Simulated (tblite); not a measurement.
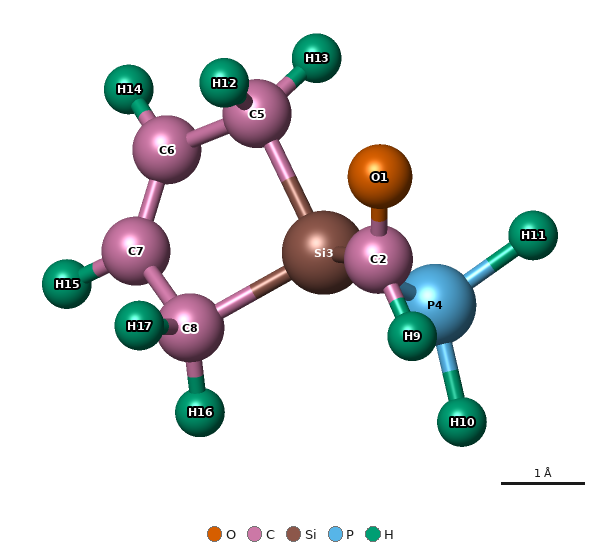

Fig. 1: The starting structure (ball-and-stick view, seen at a tilt; atoms are numbered from 1 in the order of the input). Bond lengths as drawn: C–C 1.28 to 1.48 Å, C–H 1.09 to 1.13 Å, C–O 1.22 Å, C–Si 1.83 to 1.90 Å, H–P 1.45 to 1.46 Å and P–Si 2.16 Å.

**Run report: C5H9OPSi, geometry relaxation (part 1 of 4)**

C5H9OPSi, computed with GFN2-xTB geometry optimisation, gas phase (tblite 0.8.0).

It belongs to a series of runs on one base structure; here: constitutional isomer.

## The input
```
{"job": {"kind": "relax", "xc": "GFN2-xTB", "basis": "xTB"}, "charge": 0, "multiplicity": 1}
O      0.494300     2.275900    -2.000400
C      0.938000     1.952300    -0.905600
Si     0.513200     0.332200    -0.176600
P      2.183000    -0.940600     0.335600
C     -0.815300    -0.561000    -1.201200
C     -1.545400    -1.229200    -0.115400
C     -1.440600    -0.741200     1.068000
C     -0.611600     0.456400     1.313500
H      1.609900     2.658400    -0.394100
H      2.998300    -0.379000     1.402500
H      2.958700    -1.232700    -0.860100
H     -1.441900     0.240900    -1.677800
H     -0.345300    -1.228000    -1.918500
H     -2.153900    -2.139200    -0.340100
H     -1.979700    -1.210200     1.947700
H     -0.068500     0.429300     2.275600
H     -1.300200     1.327800     1.236900
```

The first line tells a small driver script what to run in tblite; the rest is the geometry in Å.

Launch command:
```bash
OMP_NUM_THREADS=1 python <driver script> task.json out
```

## Output
```
step      E/eV     max force
  0    -638.82278    3.934
  1    -639.10044    2.908
  2    -639.32528    1.516
  3    -639.53833    2.625
  4    -639.72979    1.868
  5    -639.80842    0.839
  6    -639.83814    0.521
  7    -639.85646    0.488
  8    -639.86644    0.214
  9    -639.87101    0.160
 10    -639.87440    0.157
 11    -639.87751    0.175
 12    -639.88084    0.156
 13    -639.88382    0.122
 14    -639.88674    0.150
 15    -639.88992    0.166
 16    -639.89350    0.196
 17    -639.89731    0.189
 18    -639.90118    0.183
 19    -639.90513    0.200
 20    -639.90960    0.181
 21    -639.91486    0.190
 22    -639.92060    0.198
 23    -639.92654    0.190
 24    -639.93242    0.216
 25    -639.93784    0.170
 26    -639.94320    0.177
 27    -639.94851    0.183
 28    -639.95279    0.156
 29    -639.95549    0.133
 30    -639.95702    0.108
 31    -639.95845    0.092
 32    -639.96038    0.122
 33    -639.96267    0.160
 34    -639.96474    0.137
 35    -639.96608    0.081
 36    -639.96690    0.076
 37    -639.96772    0.087
 38    -639.96923    0.114
 39    -639.97079    0.101
 40    -639.97230    0.103
 41    -639.97369    0.098
 42    -639.97524    0.088
 43    -639.97723    0.112
 44    -639.97972    0.127
 45    -639.98220    0.141
 46    -639.98424    0.112
 47    -639.98590    0.113
 48    -639.98748    0.102
 49    -639.98913    0.082
 50    -639.99061    0.083
 51    -639.99165    0.062
 52    -639.99231    0.051
 53    -639.99278    0.067
 54    -639.99314    0.056
 55    -639.99346    0.057
 56    -639.99384    0.053
 57    -639.99452    0.065
 58    -639.99545    0.106
 59    -639.99667    0.130
 60    -639.99790    0.109
 61    -639.99894    0.065
 62    -639.99986    0.072
 63    -640.00076    0.094
 64    -640.00172    0.112
 65    -640.00282    0.111
 66    -640.00419    0.087
 67    -640.00591    0.096
 68    -640.00812    0.112
 69    -640.00965    0.105
 70    -640.01107    0.078
 71    -640.01221    0.089
 72    -640.01317    0.080
 73    -640.01399    0.128
 74    -640.01482    0.130
 75    -640.01584    0.059
 76    -640.01637    0.058
 77    -640.01685    0.055
 78    -640.01709    0.054
 79    -640.01751    0.046
 80    -640.01791    0.052
 81    -640.01838    0.056
 82    -640.01879    0.059
 83    -640.01912    0.041
 84    -640.01932    0.036
 85    -640.01950    0.030
 86    -640.01965    0.026
 87    -640.01978    0.021
 88    -640.01986    0.018
 89    -640.01991    0.019
 90    -640.01997    0.018
 91    -640.02004    0.016
 92    -640.02009    0.013
 93    -640.02012    0.012
 94    -640.02015    0.014
 95    -640.02019    0.016
 96    -640.02025    0.019
 97    -640.02031    0.024
 98    -640.02039    0.022
 99    -640.02046    0.020
100    -640.02054    0.021
101    -640.02063    0.018
102    -640.02070    0.020
103    -640.02075    0.022
104    -640.02079    0.017
105    -640.02082    0.011
106    -640.02085    0.010
107    -640.02087    0.009
```

## Trajectory as extended XYZ (Å, eV, eV/Å), 47 of the 108 frames kept, from step=0 to step=107
```
17
Properties=species:S:1:pos:R:3:forces:R:3 step=0 energy=-638.82278
O     0.4943    2.2759   -2.0004    0.5090  -0.1340   0.8150
C     0.9380    1.9523   -0.9056   -0.2740   2.0150  -1.9500
Si    0.5132    0.3322   -0.1766   -0.1650  -0.1690  -0.1180
P     2.1830   -0.9406    0.3356    1.0540  -2.0560   0.6870
C    -0.8153   -0.5610   -1.2012    0.5530   1.0640  -0.5130
C    -1.5454   -1.2292   -0.1154   -1.1680  -2.2440  -2.0650
C    -1.4406   -0.7412    1.0680   -1.0100  -0.5760   3.7580
C    -0.6116    0.4564    1.3135   -0.2220   0.6700   0.6380
H     1.6099    2.6584   -0.3941    0.1980   0.0610   0.1370
H     2.9983   -0.3790    1.4025   -0.2900   0.0200  -1.4910
H     2.9587   -1.2327   -0.8601   -0.2170   0.9680   1.1440
H    -1.4419    0.2409   -1.6778    0.4590  -0.9820  -0.0170
H    -0.3453   -1.2280   -1.9185   -0.5610  -0.0410  -0.2830
H    -2.1539   -2.1392   -0.3401    0.4820   0.8940   0.1650
H    -1.9797   -1.2102    1.9477    0.6070   0.6280  -1.0050
H    -0.0685    0.4293    2.2756   -0.6030   0.1480  -0.3350
H    -1.3002    1.3278    1.2369    0.6480  -0.2650   0.4340
17
Properties=species:S:1:pos:R:3:forces:R:3 step=2 energy=-639.32528
O     0.4960    2.2843   -2.0113    0.2450   0.3360   0.0320
C     0.9411    1.9918   -0.9265   -0.2460   0.3120  -0.6880
Si    0.5137    0.3302   -0.1777    0.4650   0.0940   0.1920
P     2.2067   -0.9997    0.3554   -0.2260  -1.4160   0.4920
C    -0.8022   -0.5403   -1.2109    0.0830  -0.4020   0.4320
C    -1.5638   -1.2584   -0.1264    0.3790   0.7340   0.7460
C    -1.4624   -0.7655    1.1131    0.2620  -0.0300  -1.1030
C    -0.6195    0.4671    1.3284   -0.2810  -0.6250  -0.1630
H     1.6167    2.6628   -0.3902    0.2720   0.3880   0.0640
H     2.9913   -0.3774    1.3586    0.0070   0.1680  -1.1260
H     2.9541   -1.2037   -0.8273    0.1000   0.8200   0.7180
H    -1.4310    0.2159   -1.6808    0.0090  -0.2850  -0.3070
H    -0.3613   -1.2282   -1.9276   -0.4010   0.0190  -0.2500
H    -2.1480   -2.1259   -0.3396   -0.2190  -0.2390  -0.2010
H    -1.9707   -1.1996    1.9336   -0.3500  -0.2530   0.5920
H    -0.0841    0.4347    2.2695   -0.2410   0.1560   0.2280
H    -1.2838    1.3238    1.2497    0.1420   0.2220   0.3410
17
Properties=species:S:1:pos:R:3:forces:R:3 step=5 energy=-639.80842
O     0.5086    2.3425   -2.0551    0.3960   0.1130   0.7310
C     0.9460    2.0462   -0.9671    0.0780  -0.1960  -0.3230
Si    0.5613    0.3317   -0.1602    0.0810  -0.2970   0.0210
P     2.1933   -1.1958    0.4245   -0.4970   0.2270  -0.0720
C    -0.7793   -0.5534   -1.1888   -0.0560  -0.1480  -0.0440
C    -1.5597   -1.2542   -0.1145    0.0050  -0.2370  -0.2600
C    -1.4719   -0.7874    1.1162    0.0220   0.2910   0.2210
C    -0.6392    0.4361    1.3320    0.3410   0.1960  -0.0600
H     1.6413    2.7036   -0.3909   -0.2220   0.1490  -0.3770
H     2.9874   -0.3557    1.2026   -0.0120   0.0530  -0.2560
H     2.9635   -1.0906   -0.7272    0.0520   0.1870   0.1160
H    -1.4175    0.1618   -1.7105   -0.0090   0.0680   0.0530
H    -0.4165   -1.2301   -1.9579    0.0110  -0.2020   0.0580
H    -2.1555   -2.1232   -0.3563    0.0210   0.0710  -0.0820
H    -1.9886   -1.2077    1.9619   -0.0940  -0.0790   0.0110
H    -0.1267    0.4510    2.2860   -0.0430  -0.1630   0.2760
H    -1.2536    1.3373    1.2952   -0.0750  -0.0320  -0.0150
17
Properties=species:S:1:pos:R:3:forces:R:3 step=7 energy=-639.85646
O     0.5227    2.3572   -2.0381   -0.0790   0.1230  -0.2230
C     0.9572    2.0344   -0.9700    0.2990  -0.1870   0.3370
Si    0.5693    0.3179   -0.1591   -0.0810  -0.0660  -0.1330
P     2.1675   -1.1983    0.4255    0.0260   0.2060  -0.1200
C    -0.7802   -0.5620   -1.1898    0.0130   0.0010  -0.0720
C    -1.5572   -1.2603   -0.1173    0.0480   0.1370   0.3830
C    -1.4723   -0.7783    1.1197   -0.0180  -0.0790  -0.2570
C    -0.6245    0.4429    1.3313   -0.0050   0.0180   0.1370
H     1.6326    2.7148   -0.4091   -0.0170   0.0850  -0.0460
H     2.9858   -0.3513    1.1774   -0.1430  -0.0110  -0.1560
H     2.9662   -1.0724   -0.7132   -0.1120   0.0650   0.1380
H    -1.4166    0.1610   -1.7096    0.0460  -0.0100   0.0830
H    -0.4200   -1.2413   -1.9573    0.0130  -0.1850   0.0280
H    -2.1564   -2.1213   -0.3623   -0.0440  -0.0260  -0.0490
H    -1.9942   -1.2114    1.9637    0.0260   0.0740  -0.1220
H    -0.1324    0.4438    2.3009   -0.0310  -0.1020   0.1000
H    -1.2544    1.3367    1.2977    0.0580  -0.0420  -0.0280
17
Properties=species:S:1:pos:R:3:forces:R:3 step=9 energy=-639.87101
O     0.5287    2.3649   -2.0315   -0.0170  -0.0820  -0.0260
C     0.9714    2.0250   -0.9668    0.0610   0.0790  -0.0280
Si    0.5683    0.3106   -0.1647   -0.0910   0.0940  -0.0450
P     2.1573   -1.1912    0.4207    0.0550   0.0190  -0.0390
C    -0.7798   -0.5672   -1.1923    0.0150  -0.0590  -0.0030
C    -1.5552   -1.2606   -0.1114   -0.0010   0.0250  -0.0270
C    -1.4721   -0.7743    1.1182    0.0300  -0.0070  -0.0200
C    -0.6191    0.4445    1.3365   -0.0440  -0.0840   0.0430
H     1.6297    2.7236   -0.4171    0.1010   0.0190   0.1230
H     2.9783   -0.3488    1.1598   -0.1030   0.0710  -0.0300
H     2.9623   -1.0614   -0.7021   -0.0610   0.0400  -0.0260
H    -1.4143    0.1602   -1.7057    0.0250  -0.0300   0.0290
H    -0.4214   -1.2550   -1.9552   -0.0210  -0.1150   0.0460
H    -2.1578   -2.1199   -0.3661   -0.0050   0.0340   0.0260
H    -1.9952   -1.2090    1.9583   -0.0050   0.0650  -0.0450
H    -0.1363    0.4356    2.3119   -0.0160  -0.0650   0.0270
H    -1.2517    1.3349    1.2976    0.0750  -0.0020  -0.0020
17
Properties=species:S:1:pos:R:3:forces:R:3 step=12 energy=-639.88084
O     0.5331    2.3607   -2.0306    0.1080  -0.0100   0.0550
C     0.9872    2.0299   -0.9669   -0.0840   0.0410   0.0000
Si    0.5598    0.3168   -0.1710    0.0900   0.0030   0.0790
P     2.1529   -1.1863    0.4137   -0.0890  -0.0080  -0.0010
C    -0.7773   -0.5776   -1.1947    0.0200   0.0010   0.0100
C    -1.5547   -1.2591   -0.1118   -0.0270  -0.0510  -0.0800
C    -1.4699   -0.7736    1.1151   -0.0300   0.0120   0.0600
C    -0.6176    0.4373    1.3435    0.0740   0.0320  -0.0610
H     1.6413    2.7312   -0.4080    0.0400  -0.0400  -0.0110
H     2.9603   -0.3345    1.1443   -0.0270   0.1230   0.0560
H     2.9535   -1.0467   -0.7015    0.0180   0.0350  -0.1510
H    -1.4095    0.1541   -1.7012   -0.0070  -0.0480  -0.0720
H    -0.4256   -1.2797   -1.9479   -0.0030  -0.0310   0.0220
H    -2.1604   -2.1149   -0.3652   -0.0370  -0.0100   0.0200
H    -1.9988   -1.2000    1.9510   -0.0710  -0.0140   0.0520
H    -0.1413    0.4209    2.3225    0.0090  -0.0460  -0.0230
H    -1.2399    1.3336    1.2988    0.0160   0.0110   0.0460
17
Properties=species:S:1:pos:R:3:forces:R:3 step=14 energy=-639.88674
O     0.5426    2.3563   -2.0296    0.0970   0.0980  -0.0380
C     0.9929    2.0357   -0.9630   -0.0330  -0.0610   0.1330
Si    0.5589    0.3226   -0.1703    0.0560  -0.0720   0.0120
P     2.1462   -1.1805    0.4072    0.0730   0.0380  -0.0300
C    -0.7740   -0.5846   -1.1957    0.0190   0.0380   0.0180
C    -1.5560   -1.2596   -0.1147   -0.0150   0.0110   0.1210
C    -1.4704   -0.7733    1.1139   -0.0600  -0.0080  -0.0220
C    -0.6124    0.4338    1.3444   -0.0010   0.0210  -0.0050
H     1.6533    2.7325   -0.4008   -0.0170  -0.0470  -0.0830
H     2.9443   -0.3151    1.1404   -0.0480   0.0470   0.0060
H     2.9475   -1.0357   -0.7145   -0.0380   0.0260  -0.0430
H    -1.4066    0.1462   -1.7035    0.0060  -0.0690  -0.1040
H    -0.4279   -1.2994   -1.9404    0.0290   0.0380   0.0090
H    -2.1655   -2.1127   -0.3626   -0.0550  -0.0390  -0.0110
H    -2.0065   -1.1941    1.9493   -0.0470  -0.0080   0.0230
H    -0.1431    0.4066    2.3272    0.0380  -0.0200  -0.0510
H    -1.2301    1.3334    1.3028   -0.0020   0.0070   0.0640
17
Properties=species:S:1:pos:R:3:forces:R:3 step=16 energy=-639.89350
O     0.5628    2.3576   -2.0277    0.0470   0.0950  -0.0380
C     0.9945    2.0392   -0.9528    0.0500  -0.0780   0.0400
Si    0.5616    0.3239   -0.1682   -0.1090  -0.0750  -0.0680
P     2.1446   -1.1721    0.3981    0.1920   0.0310  -0.0260
C    -0.7694   -0.5906   -1.1946   -0.0500  -0.0220   0.0240
C    -1.5594   -1.2611   -0.1133   -0.0160   0.0390   0.1170
C    -1.4757   -0.7720    1.1144   -0.0520   0.0090  -0.0320
C    -0.6071    0.4305    1.3445   -0.1000  -0.0390   0.0610
H     1.6662    2.7296   -0.3984   -0.0270  -0.0300  -0.0190
H     2.9229   -0.2886    1.1372   -0.0270  -0.0190  -0.0510
H     2.9381   -1.0208   -0.7337   -0.0500   0.0350   0.0540
H    -1.4029    0.1314   -1.7153    0.0270  -0.0660  -0.0720
H    -0.4280   -1.3178   -1.9307    0.0710   0.0760   0.0210
H    -2.1751   -2.1123   -0.3599   -0.0140   0.0110  -0.0140
H    -2.0193   -1.1881    1.9497   -0.0070   0.0230  -0.0190
H    -0.1415    0.3891    2.3279    0.0740   0.0040  -0.0360
H    -1.2193    1.3341    1.3129   -0.0100   0.0060   0.0590
17
Properties=species:S:1:pos:R:3:forces:R:3 step=19 energy=-639.90513
O     0.6062    2.3723   -2.0249   -0.0280  -0.0410   0.0340
C     1.0044    2.0377   -0.9400    0.0770  -0.0130  -0.1840
Si    0.5520    0.3159   -0.1708   -0.1010   0.0250  -0.0010
P     2.1603   -1.1602    0.3823   -0.0660  -0.0070   0.0260
C    -0.7701   -0.6063   -1.1900   -0.0820  -0.0590  -0.0340
C    -1.5701   -1.2624   -0.1049   -0.0690  -0.0060  -0.1200
C    -1.4929   -0.7667    1.1178   -0.0250   0.0310   0.0450
C    -0.6087    0.4209    1.3514   -0.0070   0.0090   0.0130
H     1.6857    2.7206   -0.3935    0.0070  -0.0600   0.1540
H     2.8863   -0.2420    1.1203    0.1280   0.0190  -0.0270
H     2.9198   -0.9845   -0.7599    0.0930   0.0740  -0.0150
H    -1.3936    0.0955   -1.7464   -0.0370   0.0010  -0.0040
H    -0.4178   -1.3410   -1.9114    0.1070  -0.0200   0.0230
H    -2.1932   -2.1081   -0.3568   -0.0010   0.0330   0.0170
H    -2.0445   -1.1752    1.9500   -0.0300   0.0100   0.0170
H    -0.1286    0.3589    2.3257    0.0730   0.0010   0.0030
H    -1.2022    1.3366    1.3412   -0.0390   0.0020   0.0530
17
Properties=species:S:1:pos:R:3:forces:R:3 step=21 energy=-639.91486
O     0.6416    2.3840   -2.0240   -0.0190  -0.0650  -0.0090
C     1.0248    2.0317   -0.9402    0.0020  -0.0150  -0.0490
Si    0.5312    0.3104   -0.1758    0.1060   0.0970   0.0420
P     2.1721   -1.1467    0.3687   -0.1790   0.0640   0.0010
C    -0.7787   -0.6259   -1.1898    0.0370   0.0440  -0.0660
C    -1.5860   -1.2611   -0.1015   -0.0730   0.0060  -0.0750
C    -1.5117   -0.7603    1.1201   -0.0050  -0.0030   0.0090
C    -0.6127    0.4126    1.3612    0.0830   0.0710  -0.0480
H     1.7033    2.7062   -0.3746   -0.0100  -0.1310   0.1160
H     2.8642   -0.1991    1.1006    0.1730   0.0120  -0.0230
H     2.9103   -0.9440   -0.7826    0.1180   0.0750  -0.0070
H    -1.3882    0.0623   -1.7750   -0.1020   0.0120  -0.0040
H    -0.3970   -1.3645   -1.8909    0.0500  -0.0900   0.0240
H    -2.2108   -2.1018   -0.3530   -0.0840  -0.0450   0.0180
H    -2.0700   -1.1614    1.9504   -0.0550  -0.0080   0.0280
H    -0.1092    0.3310    2.3240    0.0060  -0.0070  -0.0270
H    -1.1902    1.3385    1.3723   -0.0470  -0.0160   0.0710
```

Time and hardware: the GFN2-xTB geometry optimisation behind this (17 atoms in its input) took 0.78 s of wall time on one thread of Arm Neoverse V2, with a peak memory of 0.18 GiB. The host was shared with other jobs.
